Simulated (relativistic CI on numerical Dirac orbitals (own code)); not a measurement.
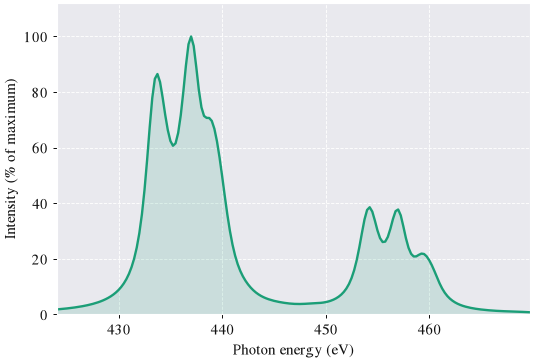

Computed core-level spectrum (absorption) of an ion of charge +4 in a field of D3d symmetry with 10Dq = 45,550, Dσ = 860, Dτ = 60 cm⁻¹. Multiplet model: relativistic Dirac–Coulomb–Breit theory, one configuration a step, Slater integrals scaled by 1, 300 K, Voigt broadening (Lorentzian 2 eV, Gaussian 0.4 eV full widths), computed with a radial Dirac CI code.

### Identify the element and the shell or line.

M₂,₃ X-ray absorption of Tc⁴⁺, initial configuration [Kr] 4d³. The main maxima lie at 433.7 eV (86), 437.0 eV (100), 454.2 eV (39), 456.9 eV (38) and 459.3 eV (22), heights in % of the largest; the centroid is at 441.8 eV. The lower edge holds 0.72 of the intensity (branching ratio, edges parted at 448 eV, split at the minimum of the curve and uncertain by about 0.02), and the core spin-orbit splitting of the orbitals is 20.2 eV. The ground state has S = 1.50.

Known limits: free-ion energies, so absolute edge positions are off by a few eV from solids.
